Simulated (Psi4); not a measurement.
# Run report: AlH4 (charge −1), single-point calculation

System: AlH4, charge −1, SMILES [AlH4-].
Method: DLPNO-MP2/6-31+G*, RHF (Psi4 1.11).

The geometry comes from this level: GFN2-xTB.

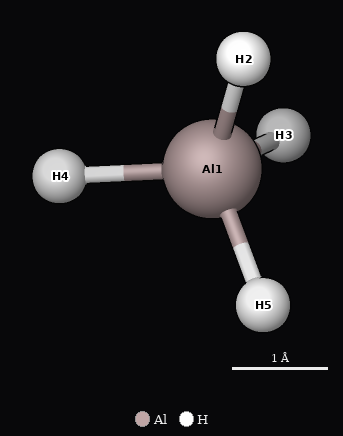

**Figure 1.** The structure as given in the input (ball-and-stick view, seen at a tilt; atoms are numbered from 1 in the order of the input). Sticks mark near contacts. Bond lengths as drawn: Al–H 1.63 Å.

Input file (alh4.inp)
```
memory 1.6 GB

molecule {
  -1 1
  Al
  H 1 1.627551
  H 1 1.627531 2 109.37042
  H 1 1.627512 3 109.50449 2 120.04814
  H 1 1.627205 4 109.55458 3 -120.0153
  symmetry c1
}

set basis 6-31+G*
set scf_type df
set freeze_core true
set pno_convergence tight

E, wfn = energy("dlpno-mp2", return_wfn=True)
print_variables()
```

Hardware: 1 thread of Intel Xeon (Granite Rapids), 128 GiB of memory available, shared host.

Command:
```bash
psi4 -n 1 alh4.inp alh4.out
```

Output
```
Psi4 1.11 release

   => Loading Basis Set <=

    Name: 6-31+G*
    Role: ORBITAL
    Keyword: BASIS

         ---------------------------------------------------------
                                   SCF
                              RHF Reference
                        1 Threads,   1525 MiB Core
         ---------------------------------------------------------

  ==> Geometry <==

    Molecular point group: c1
    Full point group: C1

    Geometry (in Angstrom), charge = -1, multiplicity = 1:

       Center              X                  Y                   Z               Mass
    ------------   -----------------  -----------------  -----------------  -----------------
         AL          -0.000095779311    -0.000131676008    -0.000066204300    26.981538530000
         H           -0.000095779311    -0.000131676008     1.627484795700     1.007825032230
         H           -0.000095779311     1.535271331116    -0.539876135367     1.007825032230
         H           -1.328035778855    -0.767550904975    -0.544527768385     1.007825032230
         H            1.330791545634    -0.764063513949    -0.541308467345     1.007825032230

  Running in c1 symmetry.

  Rotational constants: A =      2.37020  B =      2.36768  C =      2.36687 [cm^-1]
  Rotational constants: A =  71056.82981  B =  70981.27322  C =  70956.98894 [MHz]
  Nuclear repulsion =   18.102886165227400

  Charge       = -1
  Multiplicity = 1
  Electrons    = 18
  Nalpha       = 9
  Nbeta        = 9

  ==> Algorithm <==

  SCF Algorithm Type is DF.
  DIIS enabled.
  MOM disabled.
  Fractional occupation disabled.
  Guess Type is SAD.
  Energy threshold   = 1.00e-08
  Density threshold  = 1.00e-08
  Integral threshold = 1.00e-12

  ==> Primary Basis <==

  Basis Set: 6-31+G*
    Blend: 6-31+G*
    Number of shells: 18
    Number of basis functions: 31
    Number of Cartesian functions: 31
    Spherical Harmonics?: false
    Max angular momentum: 2

   => Loading Basis Set <=

    Name: (6-31+G* AUX)
    Role: JKFIT
    Keyword: DF_BASIS_SCF

  ==> Integral Setup <==

  DFHelper Memory: AOs need 0.002 GiB; user supplied 1.118 GiB.
  SCF_SUBTYPE=INCORE selected. In-core MEM_DF algorithm will be used.
  Using in-core AOs.

  ==> MemDFJK: Density-Fitted J/K Matrices <==

    J tasked:                   Yes
    K tasked:                   Yes
    wK tasked:                   No
    Memory [MiB]:              1144
    Algorithm:                 Core
    Schwarz Cutoff:           1E-12
    Mask sparsity (%):       0.0000
    Fitting Condition:        1E-10

   => Auxiliary Basis Set <=

  Basis Set: (6-31+G* AUX)
    Blend: HEAVY-AUG-CC-PVDZ-JKFIT
    Number of shells: 76
    Number of basis functions: 250
    Number of Cartesian functions: 250
    Spherical Harmonics?: false
    Max angular momentum: 3

  Minimum eigenvalue in the overlap matrix is 8.3635433646E-03.
  Reciprocal condition number of the overlap matrix is 1.5149637598E-03.
    Using symmetric orthogonalization.

  ==> Pre-Iterations <==

  SCF Guess: Superposition of Atomic Densities via on-the-fly atomic UHF (no occupation information).

   -------------------------
    Irrep   Nso     Nmo
   -------------------------
     A         31      31
   -------------------------
    Total      31      31
   -------------------------

  ==> Iterations <==

                           Total Energy        Delta E     RMS |[F,P]|

   @DF-RHF iter SAD:  -243.43308170968484   -2.43433e+02   0.00000e+00
   @DF-RHF iter   1:  -244.19680922188081   -7.63728e-01   4.03562e-03 ADIIS/DIIS
   @DF-RHF iter   2:  -244.21655812308694   -1.97489e-02   7.63537e-04 ADIIS/DIIS
   @DF-RHF iter   3:  -244.21712472050098   -5.66597e-04   1.91162e-04 ADIIS/DIIS
   @DF-RHF iter   4:  -244.21719269172783   -6.79712e-05   2.85402e-05 DIIS
   @DF-RHF iter   5:  -244.21719452588033   -1.83415e-06   2.92886e-06 DIIS
   @DF-RHF iter   6:  -244.21719454443055   -1.85502e-08   3.73031e-07 DIIS
   @DF-RHF iter   7:  -244.21719454468894   -2.58382e-10   2.12767e-08 DIIS
   @DF-RHF iter   8:  -244.21719454468985   -9.09495e-13   2.45859e-09 DIIS
  Energy and wave function converged.

  ==> Post-Iterations <==

    Orbital Energies [Eh]
    ---------------------

    Doubly Occupied:

       1A    -58.207145     2A     -4.630639     3A     -2.944886
       4A     -2.944885     5A     -2.944880     6A     -0.356540
       7A     -0.194748     8A     -0.194546     9A     -0.194426

    Virtual:

      10A      0.211803    11A      0.212404    12A      0.212405
      13A      0.212423    14A      0.385818    15A      0.385927
      16A      0.386127    17A      0.520404    18A      0.580887
      19A      0.646161    20A      0.646163    21A      0.646164
      22A      0.895000    23A      0.895001    24A      1.012725
      25A      1.012786    26A      1.012918    27A      1.472901
      28A      1.571186    29A      1.571594    30A      1.571637
      31A      2.620051

    Final Occupation by Irrep:
              A
    DOCC [     9 ]
    NA   [     9 ]
    NB   [     9 ]

  @DF-RHF Final Energy:  -244.21719454468985

   => Energetics <=

    Nuclear Repulsion Energy =             18.1028861652273996
    One-Electron Energy =                -379.4147714137951652
    Two-Electron Energy =                 117.0946907038779301
    Total Energy =                       -244.2171945446898462

Computation Completed

Properties will be evaluated at   0.000000,   0.000000,   0.000000 [a0]

Properties computed using the SCF density matrix

 Multipole Moments:

 ------------------------------------------------------------------------------------
     Multipole            Electronic (a.u.)      Nuclear  (a.u.)        Total (a.u.)
 ------------------------------------------------------------------------------------

 L = 1.  Multiply by 2.5417464519 to convert [e a0] to [Debye]
 Dipole X            :         -0.0047801            0.0024927           -0.0022874
 Dipole Y            :         -0.0068547            0.0034269           -0.0034277
 Dipole Z            :         -0.0034761            0.0017230           -0.0017531
 Magnitude           :                                                    0.0044783

 ------------------------------------------------------------------------------------

	total time  =          0 seconds =       0.00 minutes

  //>>>>>>>>>>>>>>>>>>>>>>>>>>>>>>>>>>>//
  //             DLPNO-MP2             //
  //<<<<<<<<<<<<<<<<<<<<<<<<<<<<<<<<<<<//

   => Loading Basis Set <=

    Name: (6-31+G* AUX)
    Role: RIFIT
    Keyword: DF_BASIS_MP2

   --------------------------------------------
                     DLPNO-MP2
   --------------------------------------------

  DLPNO convergence set to TIGHT.

  Detailed DLPNO thresholds and cutoffs:
    T_CUT_DO     = 5.000e-03
    T_CUT_PNO    = 1.000e-09
    T_CUT_DO_IJ  = 1.000e-05
    T_CUT_PRE    = 1.000e-06
    T_CUT_DO_PRE = 3.000e-02
    T_CUT_MKN    = 1.000e-03
    T_CUT_CLMO   = 1.000e-04
    T_CUT_CPAO   = 1.000e-04
    S_CUT        = 1.000e-08
    F_CUT        = 1.000e-05

  ==> Boys Localizer <==

    Convergence =   1.000E-12
    Maxiter     =        1000

    Iteration                   Metric       Residual
    @Boys    0   6.2352882374800256E+00              -
    @Boys    1   2.5950982875868981E+01   3.161954E+00
    @Boys    2   2.8828260138151457E+01   1.108735E-01
    @Boys    3   2.8840344155415508E+01   4.191726E-04
    @Boys    4   2.8840357304828089E+01   4.559381E-07
    @Boys    5   2.8840357307024295E+01   7.615044E-11
    @Boys    6   2.8840357307025670E+01   4.767279E-14

    Boys Localizer converged.

  ==> Forming Local MO Domains <==

    Auxiliary BFs per Local MO:
      Average =  141 AUX BFs (4 atoms)
      Min     =  134 AUX BFs (4 atoms)
      Max     =  148 AUX BFs (5 atoms)

    Projected AOs per Local MO:
      Average =   31 PAOs (5 atoms)
      Min     =   31 PAOs (5 atoms)
      Max     =   31 PAOs (5 atoms)

    Local MOs per Local MO:
      Average =    4 LMOs
      Min     =    4 LMOs
      Max     =    4 LMOs

    Screened 0 of 16 LMO pairs (0.00 %)
             0 pairs met overlap criteria
             4 pairs met energy criteria

    Screened LMO pair energy =  0.000000000000

  ==> Merging LMO Domains into LMO Pair Domains <==

    Auxiliary BFs per Local MO pair:
      Average =  146 AUX BFs (4 atoms)
      Min     =  134 AUX BFs (4 atoms)
      Max     =  148 AUX BFs (5 atoms)

    Local MOs per Local MO pair:
      Average =    4 LMOs
      Min     =    4 LMOs
      Max     =    4 LMOs

    Projected AOs per Local MO pair:
      Average =   31 PAOs (5 atoms)
      Min     =   31 PAOs (5 atoms)
      Max     =   31 PAOs (5 atoms)

    Coefficient sparsity in AO -> LMO transform:   0.00 %
    Coefficient sparsity in AO -> PAO transform:   0.00 %
    Coefficient sparsity in combined transforms:   0.00 %

    Storing transformed LMO/PAO integrals in sparse format.
    Required memory: 0.000 GiB (0.00 % reduction from dense format)

  ==> Transforming 3-Index Integrals to LMO/PAO basis <==

  ==> Forming Pair Natural Orbitals <==

    Natural Orbitals per Local MO pair:
      Avg:  21 NOs
      Min:  21 NOs
      Max:  22 NOs

    PNO truncation energy = -0.000000002185

  ==> Local MP2 <==

    E_CONVERGENCE = 1.00e-06
    R_CONVERGENCE = 1.00e-06

                     Corr. Energy    Delta E     Max R
  @LMP2 iter   0:  -0.069659038588 -6.966e-02  2.636e-04
  @LMP2 iter   1:  -0.069883584229 -2.245e-04  3.346e-05
  @LMP2 iter   2:  -0.069886806446 -3.222e-06  2.724e-06
  @LMP2 iter   3:  -0.069886837925 -3.148e-08  2.361e-07

  Total DLPNO-MP2 Correlation Energy:  -0.069886840111
    MP2 Correlation Energy:            -0.069886837925
    LMO Truncation Correction:          0.000000000000
    PNO Truncation Correction:         -0.000000002185

	total time  =          0 seconds =       0.00 minutes

  Variable Map:
  ----------------------------------------------------------------------------
  "CURRENT CORRELATION ENERGY"           =>      -0.069886840111
  "CURRENT ENERGY"                       =>    -244.287081384801
  "CURRENT REFERENCE ENERGY"             =>    -244.217194544690
  "CUSTOM SCS-MP2 CORRELATION ENERGY"    =>      -0.078675860694
  "CUSTOM SCS-MP2 TOTAL ENERGY"          =>    -244.295870405384
  "DD SOLVATION ENERGY"                  =>       0.000000000000
  "HF KINETIC ENERGY"                    =>     244.233492719995
  "HF POTENTIAL ENERGY"                  =>    -488.450687264685
  "HF TOTAL ENERGY"                      =>    -244.217194544690
  "HF VIRIAL RATIO"                      =>       1.999933268058
  "MP2 CORRELATION ENERGY"               =>      -0.069886840111
  "MP2 DOUBLES ENERGY"                   =>      -0.069886840111
  "MP2 OPPOSITE-SPIN CORRELATION ENERGY" =>      -0.063900288755
  "MP2 SAME-SPIN CORRELATION ENERGY"     =>      -0.005986542566
  "MP2 SINGLES ENERGY"                   =>       0.000000000000
  "MP2 TOTAL ENERGY"                     =>    -244.287081384801
  "NUCLEAR REPULSION ENERGY"             =>      18.102886165227
  "ONE-ELECTRON ENERGY"                  =>    -379.414771413795
  "PCM POLARIZATION ENERGY"              =>       0.000000000000
  "PE ENERGY"                            =>       0.000000000000
  "SCF ITERATION ENERGY"                 =>    -244.217194544690
  "SCF ITERATIONS"                       =>       8.000000000000
  "SCF TOTAL ENERGY"                     =>    -244.217194544690
  "SCS-MP2 CORRELATION ENERGY"           =>      -0.078675860694
  "SCS-MP2 TOTAL ENERGY"                 =>    -244.295870405384
  "TWO-ELECTRON ENERGY"                  =>     117.094690703878

  Array Variable Map:
  ----------------------------------------------------------------------------
  "CURRENT DIPOLE"                       =>      -0.002287405658 ... -0.001753131656 1 by 3
  "SCF DIPOLE"                           =>      -0.002287405658 ... -0.001753131656 1 by 3
  "SCF TOTAL ENERGIES"                   =>    -243.433081709685 ... -244.217194544690 1 by 9

    Psi4 run time: 0:00:00.56
```

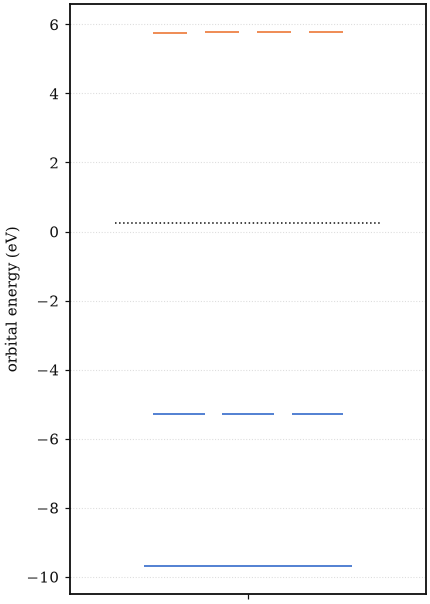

**Figure 2.** Orbital energies near the frontier (SCF reference); the dotted line parts filled from empty levels, and levels within 0.02 eV of each other stand side by side. Highest filled −5.29 eV, lowest empty 5.76 eV, 11.05 eV apart.

Results in brief

- outcome: converged
- total energy: −244.287081 hartree
- SCF energy: −244.217195 hartree
- MP2 energy: −244.287081 hartree
- correlation energy: −0.069887 hartree
- basis functions: 31
- HOMO of the SCF reference: −5.29 eV
- LUMO of the SCF reference: 5.76 eV
- wall time: 1.3 s
- peak memory: 0.19 GiB
